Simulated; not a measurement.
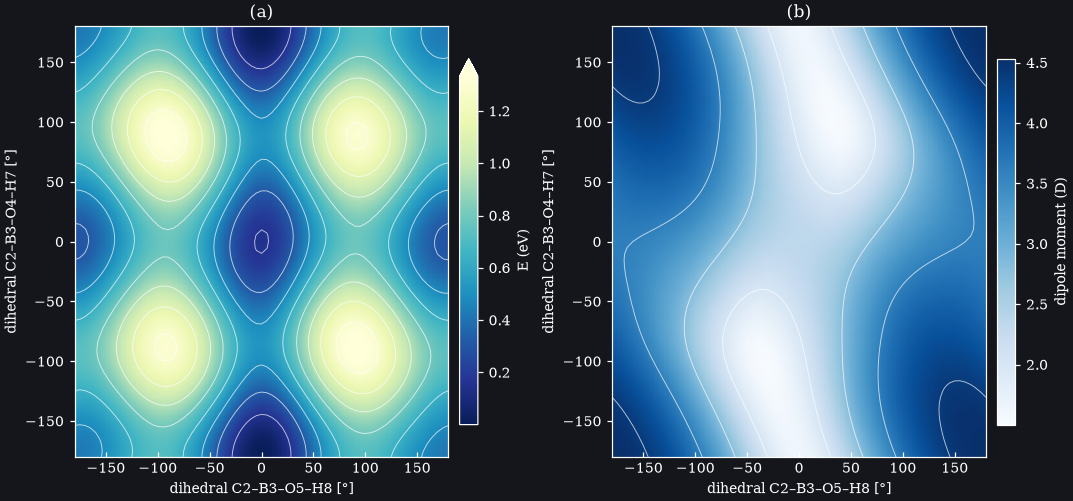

CH₃BO₃, SMILES O=CB(O)O. First axis: dihedral C2–B3–O5–H8. Second axis: dihedral C2–B3–O4–H7. Nothing is relaxed (all other coordinates rigid). The scan uses an 18 × 18 grid; 320 points were computed and 4 follow by symmetry. Energies are in eV, from the relaxed molecule at the same level. Theory: RKS r2SCAN-D4/def2-SVP.

Panel (a) is the energy; panel (b) is the computed dipole moment, in D.

In the figure: a smooth colour map with a few white contour lines, one colour for all values above the top of the scale. Between grid points the surface is interpolated.

How does the dipole moment vary over the map, and what is it at the lowest grid point?

Answer. Leaving out the highest fifth of the energies, it runs from 1.52 D at dihedral C2–B3–O5–H8 = −40°, dihedral C2–B3–O4–H7 = −100° to 4.53 D at dihedral C2–B3–O5–H8 = −180°, dihedral C2–B3–O4–H7 = −180°. At the lowest grid point, dihedral C2–B3–O5–H8 = 0°, dihedral C2–B3–O4–H7 = −180°, it is 1.62 D.

```csv
"dihedral C2–B3–O4–H7 ↓, dihedral C2–B3–O5–H8 →",−160,−120,−80,−40,0,40,80,120,160
140,4.49,4.28,3.62,2.60,1.71,1.78,2.74,3.70,4.31
100,4.29,4.21,3.67,2.76,1.88,1.52,2.21,3.18,3.93
60,3.97,3.96,3.53,2.77,2.11,1.76,2.25,2.99,3.62
20,3.70,3.60,3.20,2.62,2.31,2.25,2.72,3.22,3.55
−20,3.55,3.22,2.72,2.25,2.31,2.62,3.20,3.60,3.69
−60,3.62,2.99,2.25,1.76,2.11,2.76,3.53,3.96,3.97
−100,3.93,3.18,2.21,1.52,1.87,2.76,3.67,4.20,4.29
−140,4.31,3.70,2.74,1.78,1.71,2.60,3.62,4.27,4.49
−180,4.49,4.11,3.28,2.23,1.62,2.23,3.28,4.11,4.49
```

The table holds every second grid line.

The run behind this (8 atoms in its input) needed 26 min of wall time on one thread of Intel Xeon Platinum 8259CL (Skylake/Cascade Lake). The command was `dft run input.yaml --threads 1 --pin off --max-ram 2560MiB --backend cpu --events-out ev --progress --plain --runs-dir out`. The host was shared, so the time is rough. The program was a development build.
